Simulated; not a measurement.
# Hg2SO (ordered alloy on zincblende lattice): optical response by level, part 2 of 2

Aim: the dielectric function of Hg2SO (ordered alloy on zincblende lattice) in the independent-particle picture, and how it depends on the functional. Plan: optics with PBE on 6×6×6; optics with r2SCAN on 6×6×6.

Plane waves, PAW; no local fields, no excitons; no spin-orbit coupling unless a run is so named.

### Step 3. Optics, r2SCAN

Contents of input.yaml:

```yaml
crystal:
  lattice:
    - [1.953629178, 1.1279283318, 6.5286950543]
    - [-1.953629178, 1.1279283318, 6.5286950543]
    - [0.0, -2.2558566636, 6.5286950543]
  atoms:
    - { symbol: O, position: [2.04902e-05, 2.04902e-05, 2.04902e-05] }
    - { symbol: S, position: [0.5043906313, 0.5043906313, 0.5043906313] }
    - { symbol: Hg, position: [0.6328385303, 0.6328385303, 0.6328385303] }
    - { symbol: Hg, position: [0.1127503483, 0.1127503483, 0.1127503483] }
kpoints:
  mp_grid: { grid: [6, 6, 6] }
hamiltonian:
  xc: r2scan
scf:
  occupations: { method: fermi_dirac, width: 0.02 }
output:
  optics:
    e_range: [0, 12]
    de: 0.05
    sigma: 0.1
    bands: { spectra_wanted_up_to: 12 }
```

Run with:

```bash
$ dft run input.yaml --threads 4 --pin off --max-ram 3686MiB --backend cpu --events-out ev --progress --plain --runs-dir out
```

Standard output:

```text
Warning: RAYON_NUM_THREADS=4 ignored (pool sized by the plan → 4); use --threads N
basis.fft_grid_basis auto: the FFT boxes are laid along the combinations [[1, 0, -1], [0, 1, -1], [0, 0, 1]] of the cell's own vectors, 3.907, 3.907 and 6.907 Å long. The dense box has 30×30×54 points. Along the cell's own vectors, as sized, it would have 54×54×54, 3.24 times as many. Of the 6 symmetry operations that the crystal satisfies within crystal.symmetry.tolerance (time reversal apart; of a slab, those that keep its plane) the dense box along the cell's own vectors carries 6, and the one as laid loses 4 of those. basis.fft_grid_basis: typed keeps the cell's own vectors: state it where this run's energies or levels are differenced outside the engine with another run's, or held beside a run that keeps those vectors.
Engine: dft, aarch64-unknown-linux-gnu
Pseudopotentials: kind: paw
Pseudopotential: O, paw, valence charge 6, recommended cutoff 500 eV (meta_gga), O.paw
Pseudopotential: S, paw, valence charge 6, recommended cutoff 500 eV (meta_gga), S.paw
Pseudopotential: Hg, paw, valence charge 20, recommended cutoff 500 eV (meta_gga), Hg.paw
Functional definition: r2SCAN
  parameter k0 = 0.174
  parameter k1 = 0.065
  parameter a1 = 4.9479
  exchange = r2scan_x(k0 = k0, k1 = k1, a1 = a1)
  correlation = r2scan_c
Crystal: 4 atoms, lattice volume = 86.318 Å³
Basis set: ecut = 500 eV, 2165 PW (Γ), FFT grids on a1−a3, a2−a3, a3, exchange–correlation on 120×120×216 points (64 copies of the dense FFT grid, shifted against one another)
Bands: 32, of which v1, the nominal top of the filled ones, is band 26 counted from 1 (25 counted from 0)
Symmetry: 6 space group operations
Space group: R3m (ITA 160), of the structure as read, at distance tolerance 4.4e-5 Å
k-points: 32 of 216 (time reversal used)
Non-local potential: O, projectors of the file, l = 0: 2, l = 1: 2, l = 2: 1
Non-local potential: S, projectors of the file, l = 0: 2, l = 1: 2, l = 2: 2
Non-local potential: Hg, projectors of the file, l = 0: 3, l = 1: 2, l = 2: 2, l = 3: 1
PAW form: soft (Blöchl's): semilocal exchange-correlation on the pseudo side does not see the compensation charge
PAW frozen core: O, regenerated for the run's functional (the file was generated under x = pbe(κ = 0.804, μ = 0.2195149727645171), c = pbe(β = 0.06672455060314922))
PAW frozen core: S, regenerated for the run's functional (the file was generated under x = pbe(κ = 0.804, μ = 0.2195149727645171), c = pbe(β = 0.06672455060314922))
PAW frozen core: Hg, regenerated for the run's functional (the file was generated under x = pbe(κ = 0.804, μ = 0.2195149727645171), c = pbe(β = 0.06672455060314922))
PAW one-centre angular grid: O, 302 points (default); XC on 160 Gauss nodes
PAW one-centre angular grid: S, 302 points (default); XC on 160 Gauss nodes
PAW one-centre angular grid: Hg, 590 points (default); XC on 160 Gauss nodes
Initial density: superposition of atomic densities (neutral atoms: chi_scale 0, normalization atom), corrected by the library's trained network
Initial wavefunctions: pseudopotential atomic-orbital guess
Functional: x = r2scan, c = r2scan; τ floored in thin density (d = 2e-4 eV/Å³)
SCF iter   1: F=—  HF=-29128.053835 eV  |F-HF|=—  |Δ(HF+E_count)|=         —  Δρ=1.03e-2  dr2=9.49e-2  dr2_τ=8.72e-2  ethr=1.77e-3  ⟨swp⟩=6.1  Hψ=4274  notcnv=0
preconditioner: auto → LDOS  [metal: Δε(μ)=0.025 eV  Ē_g=11.734 eV  σ=0.020 eV  W_gap=0.30  n_scr=28 (ndim 8)  ℏωp=24.0 eV  f_vac=0.114  D(μ)=0.71/eV (n_scr^D=2)  β→1.0]
SCF iter   2: F=—  HF=-29128.092641 eV  |F-HF|=—  |Δ(HF+E_count)|=   3.88e-2  Δρ=1.30e-2  dr2=1.60e-1  dr2_τ=1.46e-2  ethr=1.83e-4  ⟨swp⟩=3.0  Hψ=2129  notcnv=0  defer=54
SCF iter   3: F=—  HF=-29128.059475 eV  |F-HF|=—  |Δ(HF+E_count)|=   3.32e-2  Δρ=1.53e-3  dr2=1.26e-3  dr2_τ=6.81e-4  ethr=1.83e-4  ⟨swp⟩=2.1  Hψ=1689  notcnv=0  defer=54
SCF iter   4: F=—  HF=-29128.059336 eV  |F-HF|=—  |Δ(HF+E_count)|=   1.39e-4  Δρ=5.36e-4  dr2=1.31e-4  dr2_τ=3.52e-5  ethr=2.42e-6  ⟨swp⟩=2.0  Hψ=1722  notcnv=0  defer=54
SCF iter   5: F=—  HF=-29128.059330 eV  |F-HF|=—  |Δ(HF+E_count)|=   6.02e-6  Δρ=1.32e-4  dr2=8.33e-6  dr2_τ=2.73e-6  ethr=2.52e-7  ⟨swp⟩=2.1  Hψ=1564  notcnv=0  defer=54
SCF iter   6: F=—  HF=-29128.059330 eV  |F-HF|=—  |Δ(HF+E_count)|=   3.04e-8  Δρ=3.28e-5  dr2=7.97e-7  dr2_τ=1.04e-7  ethr=1.60e-8  ⟨swp⟩=2.0  Hψ=1478  notcnv=0  defer=54
SCF iter   7: F=—  HF=-29128.059328 eV  |F-HF|=—  |Δ(HF+E_count)|=   1.69e-6  Δρ=8.62e-6  dr2=7.00e-8  dr2_τ=1.06e-8  ethr=1.53e-9  ⟨swp⟩=2.0  Hψ=1502  notcnv=0  defer=54
SCF iter   8: F=—  HF=-29128.059328 eV  |F-HF|=—  |Δ(HF+E_count)|=   2.71e-8  Δρ=2.26e-6  dr2=2.11e-9  dr2_τ=4.18e-10  ethr=1.35e-10  ⟨swp⟩=2.0  Hψ=1516  notcnv=0  defer=54
SCF iter   9: F=—  HF=-29128.059328 eV  |F-HF|=—  |Δ(HF+E_count)|=   4.66e-9  Δρ=5.38e-7  dr2=1.41e-10  dr2_τ=2.50e-11  ethr=4.05e-12  ⟨swp⟩=2.0  Hψ=1548  notcnv=0  defer=54
SCF iter  10: F=-29128.059328 eV  HF=-29128.059328 eV  |F-HF|=1.09e-11  |Δ(HF+E_count)|=  2.76e-10  Δρ=1.21e-7  dr2=9.48e-12  dr2_τ=1.15e-12  ethr=1.00e-12  ⟨swp⟩=7.0  Hψ=3912  notcnv=0
SCF 1 converged in 10 iterations: F = -29128.059328 eV  dr2 = 9.48e-12
NSCF: frozen V_eff on 32 k-points
Optics k sum: 0 of 32 k-points
[...]
output.optics: what the bands over the 52 summed would add to eps1, eps2 and the energy-loss function is held between a lower and an upper bound (9 Lanczos steps). eps1, eps2 and their loss function (loss_summed_bands) are given on every row as the summed bands alone make them. Along an axis, on a row where the two bounds hold the loss function to about 1 % of the greater of itself and 0.5 % of |1/eps|, its cell (loss_completed) is given, with the completed eps1 and eps2 that it is formed of (a cell that is left empty reads nan in the table and null in the record). The two bounds hold it so along every axis on all 240 rows up to 12.000 eV. The run works to bound the rows up to 12.000 eV and no higher ones: a peak of the loss function over that energy may be left empty with no warning. To have the run work for it, set output.optics.bands.spectra_wanted_up_to to a higher energy. perfect_screening_sum, loss_f_sum_n_eff and, beside carriers, perfect_screening_limit are those of loss_summed_bands: over the bounded function the two sums would run over rows that are not all bounded, and lack what the bands left out lay past the top of the energy grid. Bounded is said of the bands left out alone, which are those that the basis at basis.ecutwfc holds: it says nothing of that cutoff, of the k-point mesh, of what the sum inside its cells errs by (eps2_relative_error), of the factors of all_electron_strengths, nor of how far the SCF is converged. The bands left out are taken at the k-points, and what their mean over the points' cells stands off that by is in neither bound: the run's estimate of it, which the test of a row counts in, is 0.09 % of |eps| at the most among the values given; where the mean stood off by over 0.5 % the points' spread read 0.1 to 3 times that
SCF converged after 10 iterations
Free energy (F): -29128.059328 eV
Harris-Foulkes:  -29128.059328 eV  (|F-HF|=1.09e-11)
Internal energy: -29128.058533 eV  (E = F + TS)
E sigma→0 (E₀):  -29128.058931 eV
Entropy (-TS):   -0.000795 eV (-0.199 meV/atom)
Fermi energy:    8.546761 eV
--- Per-component energies (eV) ---
  E_band       = -1008.352245
  E_kinetic    = 1483.696780
  E_local      = -6845.787953  (includes V_loc(G=0)·N_el)
  E_nonlocal   = 227.962388
  E_hartree    = 2904.300673
  E_xc         = -577.619258
  E_vxc        = -774.051596  (∫ρ·V_xc dr)
  E_paw        = -20711.419538  (= ΣΔE_a)
  E_vpaw       = -959.641056  (= ΣTr[D̂ρ^β])
  E_aug_tail   = 0.001646  (compensation charges beyond the density's cutoff)
  E_vtau       = 50.866196  (kinetic-family band-sum trace: ∫τ·v_τ [+ j·A + Jᵃ·Aᵃ] dr)
  E_ewald      = -5608.753707
  E_core_change = -0.439563  (= ΣΔE_core)
  E_smearing   = -0.000795  (= −TS)
  E_closure    = -0.000000  (closes the sum)
  Σ components = -29128.059328   (vs F -29128.059328, Δ=0.00e0)
--- Band table (eV; the first three rows and the last of 32) ---
  k-point 0: bands = ["-107.7313", "-107.4794", "-55.6188", "-55.6188", "-55.5789", "-55.4264", "-55.3350", "-55.3350", "-9.9251", "-4.9919", "1.3393", "1.4536", "1.4536", "1.8336", "1.8336", "2.4702", "2.4702", "2.6859", "2.6859", "2.7184", "2.9935", "6.9852", "7.2341", "7.2341", "8.1187", "8.5656", "8.5656", "11.5037", "15.0786", "16.5556", "16.5556", "16.8596"]
  k-point 1: bands = ["-107.7313", "-107.4794", "-55.6193", "-55.6190", "-55.5789", "-55.4263", "-55.3355", "-55.3352", "-9.8947", "-4.8784", "1.3534", "1.5253", "1.5302", "1.8355", "1.9441", "2.3883", "2.4829", "2.5421", "2.6722", "2.7641", "3.3811", "6.2492", "6.9524", "7.0626", "7.8453", "8.2918", "8.8614", "12.2047", "14.9932", "15.6844", "16.5336", "16.7767"]
  k-point 2: bands = ["-107.7313", "-107.4794", "-55.6202", "-55.6192", "-55.5788", "-55.4263", "-55.3363", "-55.3354", "-9.8344", "-4.6418", "1.3924", "1.6775", "1.7764", "1.8045", "2.1492", "2.3189", "2.5061", "2.5408", "2.7225", "2.9378", "3.7571", "5.4436", "5.7284", "6.7003", "7.1792", "7.7389", "10.1697", "12.3508", "14.1575", "14.8127", "16.7034", "16.7486"]
  k-point 31: bands = ["-107.7313", "-107.4794", "-55.6188", "-55.6188", "-55.5789", "-55.4264", "-55.3350", "-55.3350", "-9.9210", "-4.9886", "1.3116", "1.5322", "1.5322", "1.7106", "1.8092", "1.8092", "2.4304", "2.4304", "2.6299", "2.6299", "5.0649", "5.6691", "7.4024", "7.4024", "8.4340", "8.4340", "9.3256", "10.5097", "14.0980", "16.6298", "16.6298", "16.7530"]
```

It took 3.3 min on 4 threads of Arm Neoverse V2, shared host; peak memory 1.1 GiB.

optics.tsv begins:

```
# eps2_relative_error = 0.0011
# drude_weight_relative_error = 0.0438
# drude_damping_ev = 0e0
# drude_plasma_energy_squared_ev2(xx yy zz xy xz yz) = 0.169186 0.169186 0.116933 0.000000 -0.000000 0.000000
# drude_plasma_energy_ev(xx yy zz) = 0.411323 0.411323 0.341955
# f_sum_n_eff(xx yy zz) = 23.315707 23.315707 23.515780 of n_electrons = 52.000000
# n_bands = 52
# n_bands_set_by = photon_energy
# valid_up_to_ev = 22.034461
```

The dielectric function from optics.tsv (yy equals xx), one row in 15 (narrow peaks fall between the rows):

```csv
E (eV),ε₂ xx,ε₂ zz,ε₁ xx,ε₁ zz
0.05,12.05,2.85,-35.37,-25.91
0.80,3.29,9.18,6.24,9.29
1.55,3.84,5.17,6.57,5.76
2.30,4.22,4.70,5.98,5.58
3.05,4.17,5.26,4.01,3.77
3.80,3.19,3.57,4.13,3.69
4.55,4.68,3.92,3.69,4.52
5.30,2.66,2.72,3.68,4.00
6.05,4.92,5.40,3.87,3.58
6.80,4.45,6.31,3.30,0.40
7.55,4.02,4.57,0.59,0.06
8.30,4.72,4.56,2.82,2.97
9.05,5.17,7.09,-0.27,-2.57
9.80,3.28,4.02,-1.01,-0.92
10.55,2.64,2.29,-0.67,-1.65
11.30,1.83,1.56,-1.05,-1.03
```

Tallest peaks of ε₂ (mean of the periodic axes): 13.0 at 0.10 eV, 6.8 at 7.25 eV, 6.2 at 8.55 eV. The bands are partly filled, so the low end hangs on the mesh and the damping.

### Step 4. Comparison

```
 level   mesh  tallest peak of ε₂     time
   PBE  6×6×6     15.2 at 0.10 eV  1.9 min
r2SCAN  6×6×6     13.0 at 0.10 eV  3.3 min
```

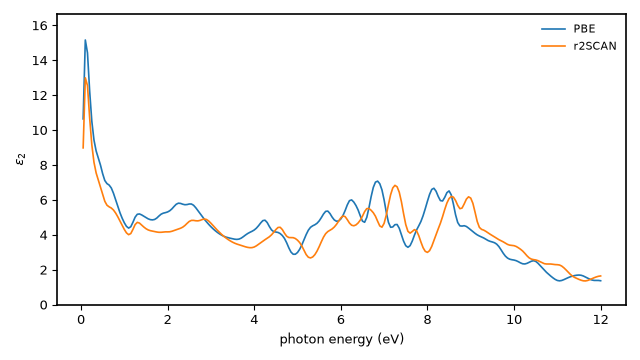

ε₂ by level, mean of the periodic axes.

### Step 5. Outcome

What follows sums up all 2 parts.

```
                  quantity            value
   tallest peak of ε₂, PBE  15.2 at 0.10 eV
tallest peak of ε₂, r2SCAN  13.0 at 0.10 eV
```

The bands overlap or leave a gap under 0.1 eV, which the smearing fills in part, so no ε∞ is quoted there; free carriers add a Drude term, which without damping shows in ε₁ alone. For such bands the peaks and the Drude weight on a 6×6×6 mesh aren't converged.
